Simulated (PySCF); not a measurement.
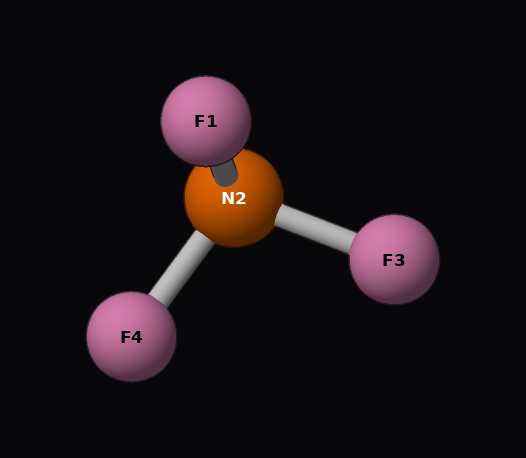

The questions are on isotropic NMR shieldings of the F atoms. Geometry: a frame of a GFN2-xTB molecular-dynamics simulation, not a minimum. Method: GIAO PBE0/pcSseg-1 NMR shielding, non-relativistic, gas phase (PySCF 2.14.0).

List the isotropic NMR shieldings of the F atoms.

| atom | σ (ppm) |
| --- | --- |
| F1 | 48.9 |
| F3 | 20.9 |
| F4 | 33.3 |

Run time: the PBE0/pcSseg-1 NMR shielding run behind this (4 atoms in its input) took 4 s (wall time) on one thread (processor not recorded).
